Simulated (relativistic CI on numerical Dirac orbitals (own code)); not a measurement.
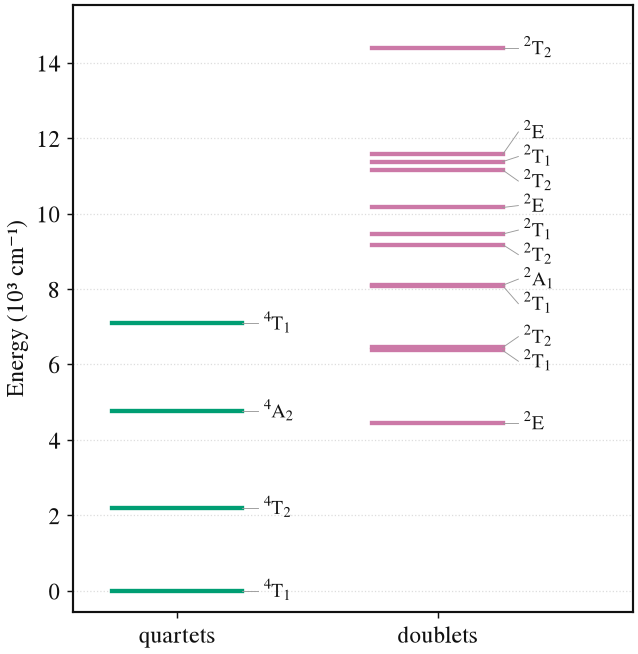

Terms of d³ with B = 350 and C = 1,500 cm⁻¹ in a field of Td symmetry with 10Dq = −2,560 cm⁻¹. Parametric ligand-field model of a d shell (Racah B and C, crystal field, no spin-orbit coupling), computed by exact diagonalisation.

What absorption bands follow from this ladder?

Answer. The ground term is ⁴T₁, with 1.9 electrons in the e pair. Lowest spin-allowed bands: ⁴T₂ at 2,200 cm⁻¹, ⁴A₂ at 4,760 cm⁻¹ and ⁴T₁ at 7,090 cm⁻¹. Lowest spin-forbidden terms: ²E at 4,440 cm⁻¹ and ²T₁ at 6,370 cm⁻¹.
